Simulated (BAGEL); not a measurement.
**CASPT2(8,8)/def2-TZVPP (density fitting with qzvpp-jkfit) run of CaO (Calcium monoxide)**

Aim: the vertical ionisation energy of CaO (Calcium monoxide) at CASPT2(8,8)/def2-TZVPP (density fitting with qzvpp-jkfit), from 2 runs. 

Program for the calculation: BAGEL 1.2.2.

13 further runs of the same task are left out: 13 set aside as unsound or not needed.

**1. Starting point**

The species is CaO (2 atoms), meant as a singlet with charge 0. As SMILES, `[O]=[Ca]`. The shape comes from GFN2-xTB, which is rough for such elements, and wasn't checked as a minimum.

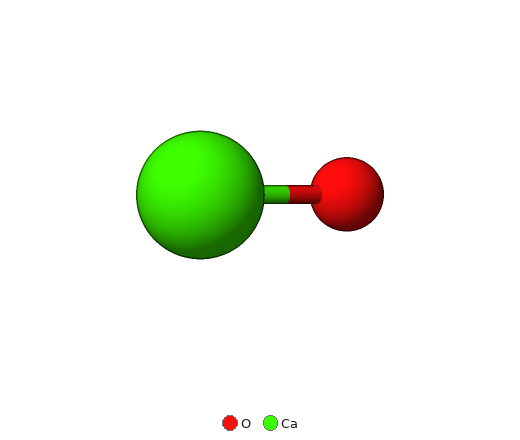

Viewed from a chosen angle; oxygen red, calcium green.

**2. A single-point energy at CASPT2(8,8)/def2-TZVPP (density fitting with qzvpp-jkfit)**

File input.json:

```json
{ "bagel": [

{
  "title": "molecule",
  "basis": "tzvpp",
  "df_basis": "qzvpp-jkfit",
  "angstrom": true,
  "geometry": [
    { "atom": "O", "xyz": [       0.000000,       0.000000,       0.000000 ] },
    { "atom": "Ca", "xyz": [       0.000000,       0.000000,       1.845680 ] }
  ]
},

{ "title": "hf" },

{ "title": "casscf", "nstate": 1, "nact": 8, "nclosed": 10, "maxiter": 200, "natocc": true },

{ "title": "print", "file": "orbitals.molden", "orbitals": true },

{ "title": "smith", "method": "caspt2", "ms": true, "xms": true, "sssr": true, "shift": 0.0, "ncore": 6 }

]}
```

Command:

```console
$ BAGEL_NUM_THREADS=1 BAGEL input.json > input.out
```

Standard output:

```text
* using 1 threads per process

  ===============================================================
  ===============================================================

  *** Geometry ***

  { "atom" : "O", "xyz" : [      0.000000,      0.000000,      0.000000 ] },
  { "atom" : "Ca", "xyz" : [      0.000000,      0.000000,      3.487830 ] },

  Number of auxiliary basis functions:      237

  Since a DF basis is specified, we compute 2- and 3-index integrals:
    o Being stored without compression. Storage requirement is 0.009 GB

  Number of basis functions:       67
  Number of electrons      :       28

    * METHOD: MOLECULE                             0.04

  *** RHF ***

  === Nuclear Repulsion ===
    45.8737991999

      * DIIS with orbital gradients will be used.

[... 6 lines left out ...]
    * SCF iteration converged.
[... 1 line left out ...]
    * Permanent dipole moment:
[... 22 lines left out ...]
    * Second-order optimization converged. *
[... 11 lines left out ...]
     * ci vector, state   0, <S^2> = -0.0000
[... 11 lines left out ...]
    * METHOD: CASSCF                               3.71

    * METHOD: PRINT                                0.00

  === SMITH program ===

    * freezing 6 orbitals

    * Approximate memory requirement for SMITH calulation per MPI process:
      o Storage requirement for T-amplitude, lambda, and residual is 0.01 GB
      o Storage requirement for MO integrals is 0.00 GB
    * Calculating and saving rdm4f

    * Zeroth order energy : state  0       -3.6924178378

    * CASPT2 iteration is performed using redundant basis

      ---- iteration ----

        0    -0.29662061     0.01111376      0.12
        1    -0.30024813     0.00273399      0.11
        2    -0.30055999     0.00062670      0.12
[... 5 lines of this table left out ...]
        8    -0.30059226     0.00000060      0.12

      -------------------

    * CASPT2 energy : state  0     -752.0339864381
        reference weight              0.9311908418

    * METHOD: SMITH                                1.94

  ===============================================================
```

Run time: 6.3 s. Hardware: 1 thread of Intel Xeon 6975P-C (Granite Rapids), shared host; peak memory 0.3 GiB.

**3. The doublet cation, same level**

File input.json:

```json
{ "bagel": [

{
  "title": "molecule",
  "basis": "tzvpp",
  "df_basis": "qzvpp-jkfit",
  "angstrom": true,
  "geometry": [
    { "atom": "O", "xyz": [    0.000000,    0.000000,    0.000000 ] },
    { "atom": "Ca", "xyz": [    0.000000,    0.000000,    1.845680 ] }
  ]
},
{ "title": "hf", "charge": 2 },
{ "title": "casscf", "nstate": 1, "nact": 8, "nclosed": 10, "charge": 1, "nspin": 1, "maxiter": 200, "natocc": true },
{ "title": "print", "file": "orbitals.molden", "orbitals": true },
{ "title": "smith", "method": "caspt2", "ms": true, "xms": true, "sssr": true, "shift": 0.0, "ncore": 6 }

]}
```

Command:

```console
$ BAGEL_NUM_THREADS=1 BAGEL input.json > input.out
```

Standard output:

```text
* using 1 threads per process

  ===============================================================
  ===============================================================

  *** Geometry ***

  { "atom" : "O", "xyz" : [      0.000000,      0.000000,      0.000000 ] },
  { "atom" : "Ca", "xyz" : [      0.000000,      0.000000,      3.487830 ] },

  Number of auxiliary basis functions:      237

  Since a DF basis is specified, we compute 2- and 3-index integrals:
    o Being stored without compression. Storage requirement is 0.009 GB

  Number of basis functions:       67
  Number of electrons      :       28

    * METHOD: MOLECULE                             0.04

  *** RHF ***

  === Nuclear Repulsion ===
    45.8737991999

      * DIIS with orbital gradients will be used.

[... 6 lines left out ...]
    * SCF iteration converged.
[... 1 line left out ...]
    * Permanent dipole moment:
[... 22 lines left out ...]
    * Second-order optimization converged. *
[... 9 lines left out ...]
     14  0 *    -751.52021882     3.96e-11      0.00

     * ci vector, state   0, <S^2> = 0.7500
       222a....    -0.9807950533
       22.a2...    -0.0686472115
       2.2a.2..    -0.0686472115

    * METHOD: CASSCF                               8.24

    * METHOD: PRINT                                0.00

  === SMITH program ===

    * freezing 6 orbitals

    * Approximate memory requirement for SMITH calulation per MPI process:
      o Storage requirement for T-amplitude, lambda, and residual is 0.01 GB
      o Storage requirement for MO integrals is 0.00 GB
    * Calculating and saving rdm4f

    * Zeroth order energy : state  0       -5.6314984853

    * CASPT2 iteration is performed using redundant basis

      ---- iteration ----

        0    -0.27678669     0.01080958      0.19
        1    -0.28011404     0.00260818      0.15
        2    -0.28031868     0.00049982      0.14
[... 4 lines of this table left out ...]
        7    -0.28032984     0.00000051      0.15

      -------------------

    * CASPT2 energy : state  0     -751.8005486538
        reference weight              0.9381796983

    * METHOD: SMITH                                2.02

  ===============================================================
```

Run time: 11 s. Hardware: 1 thread of Intel Xeon 6975P-C (Granite Rapids), shared host; peak memory 0.25 GiB.

**4. Summary of results**

At CASPT2(8,8)/def2-TZVPP (density fitting with qzvpp-jkfit), 6 core orbitals frozen:

```
                                          quantity          value
                         singlet CaO: total energy  -752.03399 Eh
                      doublet cation: total energy  -751.80055 Eh
vertical ionisation energy (to the doublet cation)       6.352 eV
```

Removing an electron at fixed nuclei costs 6.35 eV (613 kJ/mol).
